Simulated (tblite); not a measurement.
**C₅H₉N₂ (charge +1): frequency calculation**

System: C₅H₉N₂, charge +1.
Method: GFN2-xTB harmonic vibrations, gas phase (tblite 0.8.0).

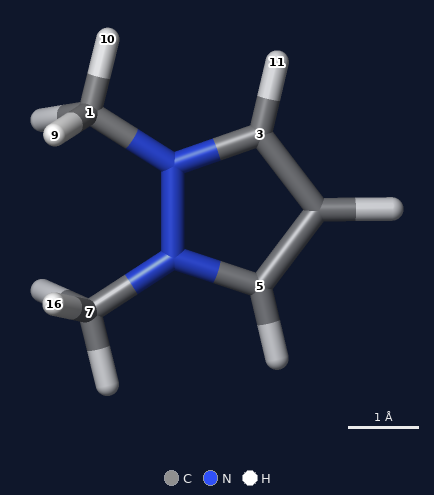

Figure 1. The structure as given in the input (stick view, seen on its broad side; atoms are numbered from 1 in the order of the input). Bond lengths as drawn: C–C 1.38 Å, C–H 1.07 to 1.09 Å, C–N 1.34 to 1.43 Å and N–N 1.34 Å.

**Input file**
```
{"job": {"kind": "ir", "xc": "GFN2-xTB", "basis": "xTB"}, "charge": 1, "multiplicity": 1}
C     -1.511788    -1.073864    -0.044855
N     -0.141144    -0.654305    -0.055702
C      0.956094    -1.404858    -0.182886
C      2.061023    -0.571255    -0.157115
C      1.556147     0.708893    -0.006492
N      0.224197     0.632118     0.053806
C     -0.723467     1.696208     0.209889
H     -1.993146    -0.806683     0.897476
H     -2.063580    -0.614863    -0.867240
H     -1.551920    -2.154445    -0.160823
H      0.907789    -2.471109    -0.283082
H      3.088745    -0.857179    -0.238494
H      2.075540     1.644454     0.057678
H     -1.312141     1.562375     1.119216
H     -0.187063     2.639578     0.280774
H     -1.400484     1.742824    -0.644973
```

The first line tells a small driver script what to run in tblite; the rest is the geometry in Å.

Run on 1 CPU thread, shared host.

Launch command:
```bash
OMP_NUM_THREADS=1 python <driver script> task.json out
```

**Output**
```
mode    cm-1     km/mol
  1     106.9      0.00
  2     174.4      0.31
  3     189.3      0.00
  4     252.0      3.93
  5     295.6      0.38
  6     415.2      0.52
  7     567.1      0.00
  8     585.4      3.90
  9     647.7      0.47
 10     748.2      2.75
 11     803.9     38.88
 12     850.5      0.00
 13     860.3      6.19
 14     879.2      3.15
 15    1007.5     11.09
 16    1051.1     15.04
 17    1052.3      0.50
 18    1087.1      0.04
 19    1088.9      1.11
 20    1091.9      8.26
 21    1165.5      3.92
 22    1180.6      2.34
 23    1349.8     22.01
 24    1386.1      6.54
 25    1400.6     21.05
 26    1412.7     23.52
 27    1415.2     57.20
 28    1424.0     36.57
 29    1426.9      0.32
 30    1442.3     58.29
 31    1448.9      9.01
 32    1502.6      6.54
 33    1529.5     11.38
 34    3003.1      0.02
 35    3003.7      0.01
 36    3012.2      1.04
 37    3017.0      0.49
 38    3065.1      0.02
 39    3065.9      3.32
 40    3177.9      1.44
 41    3178.6     20.87
 42    3207.5     16.04
ZPE 356.309  H(298)-E 377.333  G(298)-E 277.517 kJ/mol  S 334.78 J/(mol K)
```

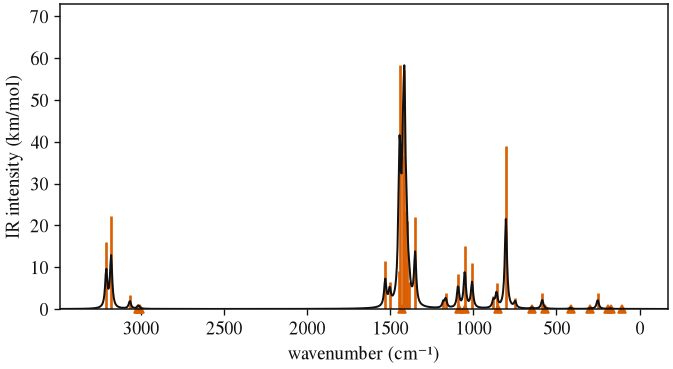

Figure 2. Harmonic infrared spectrum, unscaled: sticks (degenerate modes added up, dark ones marked on the axis) with a Lorentzian envelope of 16 cm⁻¹ full width, scaled to the tallest stick. 42 modes from 107 to 3208 cm⁻¹, none imaginary. The strongest line is at 1442 cm⁻¹ (58 km/mol).

**Results in brief**

```tsv
quantity	value
outcome	converged
total energy	−564.0794 eV
zero-point energy	85.1600 kcal/mol
peak memory	0.19 GiB
```

Timing: the GFN2-xTB harmonic vibrations run behind this (16 atoms in its input) took 0.46 s (wall time) on one thread of Arm Neoverse V1. The machine was shared with other jobs, which can slow a run.
